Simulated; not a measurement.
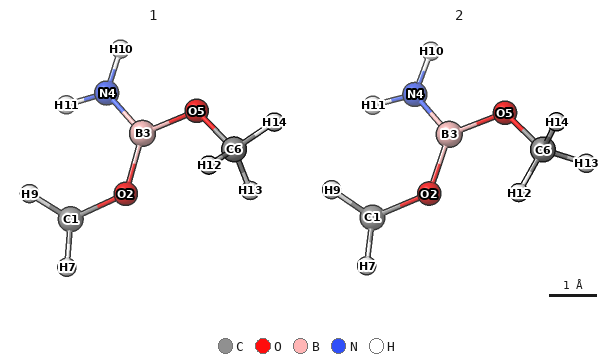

Two geometries of C₂H₈BNO₂, drawn at one scale. One is the start of a relaxation, the other its converged end. A ball-and-stick model, seen at a tilt.

Theory: RKS PBE0-D4/def2-TZVP. (force threshold 0.005 eV/Å; at most 150 steps)

**Which of the two is the end point?**

Structure 1 is the relaxed one. The start comes from PBE-D4/def2-SVP. After 27 accepted moves (34 points after the start) the energy has fallen by 6.64 kJ/mol. Largest force component: 0.6 eV/Å at the start, 0.0024 eV/Å at the end. The line search rejected the trial steps at points 5, 8, 13, 14, 24, 25, 32 of the run, counted from 0. The forces were under the threshold at step 30 (counted from 0), but the run went on from there. The largest move after the best rigid fit is that of an H atom, 0.87 Å. Largest moves by element: H 0.87 Å, C 0.14 Å, N 0.10 Å, O 0.09 Å, B 0.04 Å. Some distances before and after: C–H 1.116 → 1.096 Å, H–N 1.018 → 1.003 Å, B–O 1.386 → 1.373 Å, B–N 1.422 → 1.412 Å. Among other motions, groups turn about C–O by about 50°. Cost: 2.6 min on 4 threads of Arm Neoverse V1 (shared host).
